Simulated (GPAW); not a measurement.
# CaMg2Te3 (ordered alloy, started on the rocksalt lattice) (P-3m1): changed settings of a GW run in GPAW

Aim: change inputs of a GW run on CaMg2Te3 (ordered alloy, started on the rocksalt lattice) (P-3m1) and see what moves.

Main program and level: GPAW 26.7.0; PBE and many-body steps on it, plane waves.

The structure was built from a prototype and need not be the compound's stable phase.

### Step 1. The starting structure

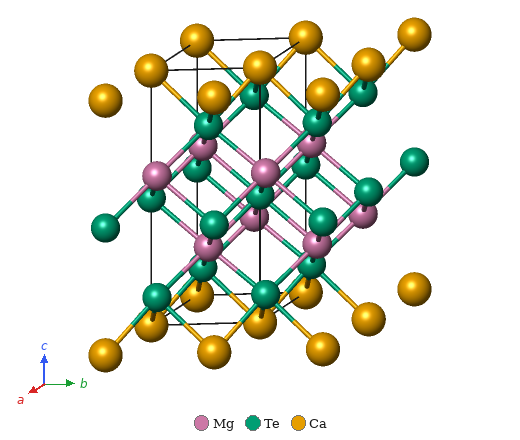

The cell as given, from a free direction (magnesium pink, tellurium teal, calcium orange). 2×2×1 cells are drawn. Bonds to atoms that aren't drawn are left out. Some periodic images of atoms are drawn too.

As a file:

```xyz
6
Lattice="4.3269 0.0000 0.0000 -2.1635 3.7472 0.0000 0.0000 0.0000 10.5901" Properties=species:S:1:pos:R:3 pbc="T T T"
Mg    2.1635    1.2491    6.9997
Te   -2.1635    3.7472    5.2950
Mg    0.0000    2.4981    3.5904
Te    2.1635    1.2491    1.9489
Ca   -2.1635    3.7472    0.0000
Te    0.0000    2.4981    8.6412
```

The structure was relaxed with PBE. The structure type comes from a generator and need not be one that this composition takes. The runs that relaxed it are not among those shown. Spin-orbit coupling is left out unless a step names it.

### Step 2. Base

This step: GPAW 26.7.0; G0W0 on PBE, plane waves, PAW.

Now the one-shot GW correction: screening in the RPA, then the self-energy of the levels asked for.

Contents of run.py:

```python
import json
import numpy as np
from gpaw.mpi import world
from gpaw.response.g0w0 import G0W0

gw = G0W0('full.gpw',
    filename='gw',
    kpts=[0, 1],
    bands=(22, 26),
    ecut=30,
    nbands=64,
    integrate_gamma='WS',
    ppa=True)
gw.calculate()
res = {mode: {k: v for k, v in r.items() if k != 'sigma_eskwn'}
       for mode, r in gw.all_results.items()}

if world.rank == 0:
    with open('result.json', 'w') as f:
        json.dump(res, f, default=lambda x: x.tolist())
```

The run is started by

```console
$ mpirun -n 4 gpaw python run.py
```

Numbers of over 12 decimals in the logs are rounded to 6 here.

Log:

```text
Using integrator: PointIntegrator
FrequencyGridDescriptor(from 0.000+0.000j to 0.000+27.211j eV, 2 points)
Nonperiodic BCs:  [False False False]
Using integrator: PointIntegrator
FrequencyGridDescriptor(from 0.000+0.000j to 0.000+27.211j eV, 2 points)
Nonperiodic BCs:  [False False False]
  ___  _ _ _
 |   || | | |
 | | || | | |
 |__ ||_____|
 |___|

BZ k-points: Symmetries present (total): 12

  [... matrices ...]
9 k-points: 3 x 3 x 1 Monkhorst-Pack grid
3 k-points in the irreducible part of the Brillouin zone
       k-points in crystal coordinates                weights
   0:     0.00000000    0.00000000    0.00000000          1/9
   1:     0.33333333    0.00000000    0.00000000          6/9
   2:     0.33333333    0.33333333    0.00000000          2/9

Distributing spins, k-points and bands (1 x 2 x 4) over 4 processes
Number of blocks: 1

Quasi particle states:
k-points (IBZ indices): [0, 1]
Band range: (22, 26)
  [... matrices ...]
Computational parameters:
Plane wave cut-off: 30 eV
Number of bands: 64
Coulomb cutoff: None
Broadening: 0.1 eV

fxc modes: GW
Kernel: RPA
Using Godby-Needs plasmon-pole approximation:
  Fitting energy: i*E0, E0 = 1.000 Hartree
Summing all q:

Calculating screened Coulomb potential
No Coulomb truncation
FrequencyGridDescriptor(from 0.000+0.000j to 0.000+27.211j eV, 2 points)
Removing empty qpoint cache files...

Calculating chi0 body with:
    Ground state adapter containing:
    Number of spins: 1
    Number of kpoints: 9
    Number of irreducible kpoints: 3
    Number of completely occupied states: 24
    Number of partially occupied states: 24
    Occupied states memory: 11.390625 M / cpu

    Linear response parametrization:
    q_c: [0.0, 0.0, 0.0]
    Number of frequency points: 2
    Planewave cutoff: 30.0
    Number of bands: 64
    Number of planewaves: 51
    Broadening (eta): 1e-06
    comm.size: 4
    kncomm.size: 4
    blockcomm.size: 1

    Memory estimate of potentially large arrays:
        chi0_wGG: 0.079376 M / cpu
Integrating chi0 body.

Symmetries of q_c:
    Direct symmetries (Uq -> q): 12
    Indirect symmetries (TUq -> q): 0
In total 12 allowed symmetries.

  [... matrices ...]
3 groups of equivalent kpoints. 66.666667% reduction.

Integral kind: response function
Integrating chi0 head and wings.

Symmetries of q_c:
    Direct symmetries (Uq -> q): 12
    Indirect symmetries (TUq -> q): 0
In total 12 allowed symmetries.

  [... matrices ...]
3 groups of equivalent kpoints. 66.666667% reduction.

Integral kind: response function wings

Calculating chi0 body with:
    Ground state adapter containing:
    Number of spins: 1
    Number of kpoints: 9
    Number of irreducible kpoints: 3
    Number of completely occupied states: 24
    Number of partially occupied states: 24
    Occupied states memory: 11.390625 M / cpu

[... the further q-points ...]

Results:
f:      Occupation numbers
eps:     KS-eigenvalues [eV]
vxc:     KS vxc [eV]
exx:     Exact exchange [eV]
sigma:   Self-energies [eV]
dsigma:  Self-energy derivatives
Z:       Renormalization factors
qp:      QP-energies [eV]

k-point 0 (0): (0.000, 0.000, 0.000)                GW
band       f     eps     vxc     exx   sigma  dsigma       Z      qp
                                                                   GW
  22   1.000   4.528 -13.787 -15.851   2.386  -0.250   0.800   4.785
  23   1.000   4.637 -13.897 -15.795   2.286  -0.248   0.801   4.948
  24   0.000   6.714 -11.900  -7.417  -3.152  -0.239   0.807   7.788
  25   0.000   7.506 -11.405  -6.483  -3.370  -0.243   0.805   8.754

k-point 1 (1): (0.333, 0.000, 0.000)                GW
band       f     eps     vxc     exx   sigma  dsigma       Z      qp
                                                                   GW
  22   1.000   3.841 -12.982 -15.011   2.274  -0.257   0.795   4.035
  23   1.000   4.071 -13.264 -15.462   2.407  -0.256   0.796   4.237
  24   0.000   6.368 -10.298  -6.410  -2.847  -0.243   0.804   7.205
  25   0.000   6.973 -11.183  -6.019  -3.491  -0.251   0.799   8.310
```

Elapsed: 9.2 s, on 4 MPI ranks of Arm Neoverse V1, shared host; peak memory 1.4 GiB.

This step gave:

| Property | Result |
| --- | --- |
| G0W0 gap on the points computed | 2.257 eV |
| least direct G0W0 gap on the computed points | 2.840 eV |
| Z at the valence top | 0.8013 |
| Z at the conduction bottom | 0.8045 |
| starting gap on the mesh | 1.730 eV |
| k of the valence top | 0, 0, 0 |
| k of the conduction bottom | 0.3333, 0, 0 |

The gap on the mesh goes from 1.73 eV to 2.26 eV, a correction of +0.53 eV.

### Step 3. Low response cutoff

Edit run.py of step 2 so:

```diff
@@ -9,4 +9,4 @@
     bands=(22, 26),
-    ecut=30,
-    nbands=64,
+    ecut=10,
+    nbands=98,
     integrate_gamma='WS',
```

The run is started by

```console
$ mpirun -n 4 gpaw python run.py
```

Log:

```text
Using integrator: PointIntegrator
FrequencyGridDescriptor(from 0.000+0.000j to 0.000+27.211j eV, 2 points)
Nonperiodic BCs:  [False False False]
Using integrator: PointIntegrator
FrequencyGridDescriptor(from 0.000+0.000j to 0.000+27.211j eV, 2 points)
Nonperiodic BCs:  [False False False]
  ___  _ _ _
 |   || | | |
 | | || | | |
 |__ ||_____|
 |___|

BZ k-points: Symmetries present (total): 12

  [... matrices ...]
9 k-points: 3 x 3 x 1 Monkhorst-Pack grid
3 k-points in the irreducible part of the Brillouin zone
       k-points in crystal coordinates                weights
   0:     0.00000000    0.00000000    0.00000000          1/9
   1:     0.33333333    0.00000000    0.00000000          6/9
   2:     0.33333333    0.33333333    0.00000000          2/9

Distributing spins, k-points and bands (1 x 2 x 4) over 4 processes
Number of blocks: 1

Quasi particle states:
k-points (IBZ indices): [0, 1]
Band range: (22, 26)
  [... matrices ...]
Computational parameters:
Plane wave cut-off: 10 eV
Number of bands: 98
Coulomb cutoff: None
Broadening: 0.1 eV

fxc modes: GW
Kernel: RPA
Using Godby-Needs plasmon-pole approximation:
  Fitting energy: i*E0, E0 = 1.000 Hartree
Summing all q:

Calculating screened Coulomb potential
No Coulomb truncation
FrequencyGridDescriptor(from 0.000+0.000j to 0.000+27.211j eV, 2 points)
Removing empty qpoint cache files...

Calculating chi0 body with:
    Ground state adapter containing:
    Number of spins: 1
    Number of kpoints: 9
    Number of irreducible kpoints: 3
    Number of completely occupied states: 24
    Number of partially occupied states: 24
    Occupied states memory: 11.390625 M / cpu

    Linear response parametrization:
    q_c: [0.0, 0.0, 0.0]
    Number of frequency points: 2
    Planewave cutoff: 10.0
    Number of bands: 98
    Number of planewaves: 5
    Broadening (eta): 1e-06
    comm.size: 4
    kncomm.size: 4
    blockcomm.size: 1

    Memory estimate of potentially large arrays:
        chi0_wGG: 0.000762939 M / cpu
Integrating chi0 body.

Symmetries of q_c:
    Direct symmetries (Uq -> q): 12
    Indirect symmetries (TUq -> q): 0
In total 12 allowed symmetries.

  [... matrices ...]
3 groups of equivalent kpoints. 66.666667% reduction.

Integral kind: response function
Integrating chi0 head and wings.

Symmetries of q_c:
    Direct symmetries (Uq -> q): 12
    Indirect symmetries (TUq -> q): 0
In total 12 allowed symmetries.

  [... matrices ...]
3 groups of equivalent kpoints. 66.666667% reduction.

Integral kind: response function wings

Calculating chi0 body with:
    Ground state adapter containing:
    Number of spins: 1
    Number of kpoints: 9
    Number of irreducible kpoints: 3
    Number of completely occupied states: 24
    Number of partially occupied states: 24
    Occupied states memory: 11.390625 M / cpu

[... the further q-points ...]

Results:
f:      Occupation numbers
eps:     KS-eigenvalues [eV]
vxc:     KS vxc [eV]
exx:     Exact exchange [eV]
sigma:   Self-energies [eV]
dsigma:  Self-energy derivatives
Z:       Renormalization factors
qp:      QP-energies [eV]

k-point 0 (0): (0.000, 0.000, 0.000)                GW
band       f     eps     vxc     exx   sigma  dsigma       Z      qp
                                                                   GW
  22   1.000   4.528 -13.787 -15.851   2.207  -0.222   0.819   4.645
  23   1.000   4.637 -13.897 -15.795   2.093  -0.221   0.819   4.796
  24   0.000   6.714 -11.900  -7.417  -3.239  -0.224   0.817   7.729
[...]
k-point 1 (1): (0.333, 0.000, 0.000)                GW
band       f     eps     vxc     exx   sigma  dsigma       Z      qp
                                                                   GW
[...]
24   0.000   6.368 -10.298  -6.410  -2.953  -0.227   0.815   7.129
  25   0.000   6.973 -11.183  -6.019  -3.563  -0.237   0.809   8.268
```

Run time: 12 s. Hardware: 4 MPI ranks; peak memory 1.5 GiB; 47 s of CPU time.

Numbers from this step:

- G0W0 gap on the points computed: 2.333 eV
- least direct G0W0 gap on the computed points: 2.933 eV
- Z at the valence top: 0.8190
- Z at the conduction bottom: 0.8147
- starting gap on the mesh: 1.730 eV
- k of the valence top: 0, 0, 0
- k of the conduction bottom: 0.3333, 0, 0

### Step 4. Unknown treatment of q = 0

Edit run.py of step 3 so:

```diff
@@ -9,5 +9,5 @@
     bands=(22, 26),
-    ecut=10,
+    ecut=40,
     nbands=98,
-    integrate_gamma='WS',
+    integrate_gamma='analytic',
     ppa=True)
```

The run is started by

```console
$ mpirun -n 4 gpaw python run.py
```

Log:

```text

--- the script ended with ---
KeyError: 'analytic'
```

Wall time 12 s (4 MPI ranks); peak memory 0.48 GiB.

The run stopped with an error after 12 s.

The fault put into this input: unknown treatment of q = 0.

### Step 5. The runs together

Times are wall times on 4 MPI ranks of Arm Neoverse V1, shared host, good to a factor of about two.

```tsv
run	mesh	bands	screening cutoff (eV)	DFT gap (eV)	gap on the mesh (eV)	direct (eV)	time
base	3×3×1	64	30	1.730	2.257	2.840	9.2 s
low response cutoff	3×3×1	98	10	1.730	2.333	2.933	12 s
```

### Step 6. What came out

| Quantity | Value |
| --- | --- |
| base | 2.257 eV |
| low response cutoff | 2.333 eV |
| known limits | not at the basis limit; no spin-orbit coupling; coarse k mesh |

In words: Low response cutoff: +0.076 eV against base (keys changed: ecut_chi and nbands; the shift is their joint effect). Bands and cutoff are finite, so the gap is not at the basis limit. The miss can reach some tenths of an eV and take either sign; the mesh is an error of its own. These stock PAW sets were not made for GW; the filled d or f shell of Te lies in the frozen core, which bears on start and correction. In the G0W0 runs levels were corrected at 2 k points alone, so a gap called «on the mesh» is the least over those, and an edge elsewhere would be missed. A denser mesh or path gives a starting gap of 1.06 eV: the GW mesh misses a band edge, so its gaps are not the fundamental one. The 3×3×1 mesh is coarse for this cell, which bears on the long-range parts of exchange and screening. The many-body steps are scalar-relativistic: spin-orbit coupling is not in them.

[Paths, hosts, dates, memory and timing lines, banners, echoed tables and standing remarks are left out of the program output.]

[Logs are printed without paths, hosts, clocks, repeated set-up lines and the standing remarks that a program may print on its own settings, such as how far it seeks lower states.]

[Runs of the session that timed out or met a known fault of the program may be left out.]

[Hosts, paths, dates, database ids (printed as entryN), source tags and the programs' standing remarks are cut or masked in the printed files.]
